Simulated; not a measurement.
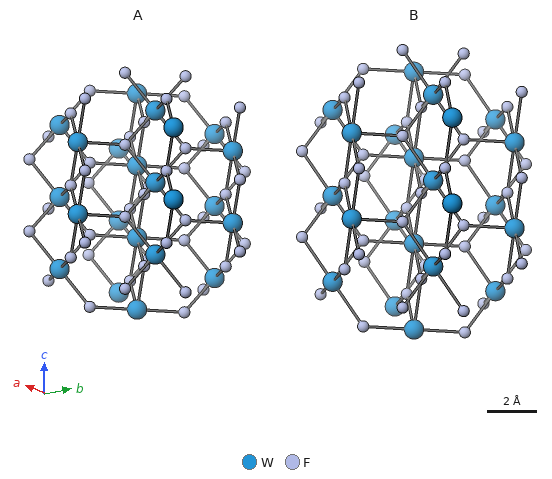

Two geometries of crystalline WF2 (built on the rutile type) (coarse preliminary run), drawn at one scale. One is the start of a relaxation, the other its converged end. Style: ball-and-stick. Shown: the atoms within 5.8 Å of the atom that moves most (axes of the cell of the calculation), from a free direction.

These are results of an electronic-structure code, DFT r2SCAN+U, scalar-relativistic, plane waves, PAW, not measurements. Settings: plane-wave cutoff 500 eV; k-point mesh 4 × 4 × 6; occupations gaussian; smearing width 0.1 eV; U W 6.2 eV; collinear spin; cell and atoms relaxed; force threshold 0.05 eV/Å; at most 80 steps.

Q: Which geometry has the lower energy?

A: Structure B is the relaxed one. Over 5 accepted moves (7 points after the start) the energy falls by 660 meV per atom. Largest force component: 1.2 eV/Å at the start, 0.02 eV/Å at the end. Pressure: 66.00 GPa at the start and 0.18 GPa at the end. The SCF was repeated twice at an unchanged geometry on a basis and grid sized afresh for the cell, which shifted the energy by 7.6 meV per atom at most. The largest moves relative to the cell, 0.051 Å, are those of F atoms. W stays in place. Cell: a = b 4.653 → 4.887 Å (+5.0 %), c 3.071 → 3.661 Å (+19.2 %). Volume +31.5 %. Some distances before and after: W–W 3.071 → 3.661 Å, F–W 2.001 → 2.243 Å, F–W 2.007 → 2.159 Å. Bond angles that change, for instance: F–W–F 79.8° → 70.6°, F–W–F 100.2° → 109.4°, W–F–W 100.2° → 109.4°. The space group stays P4_2/mnm (No. 136). The run may lie on a higher electronic state than the lowest, so the end point isn't shown to be the ground-state structure. The run took 7.7 min on 1 thread of Intel(R) Xeon(R) Processor @ 2.50GHz (Skylake/Cascade Lake), on a shared host, peak memory 0.72 GiB.
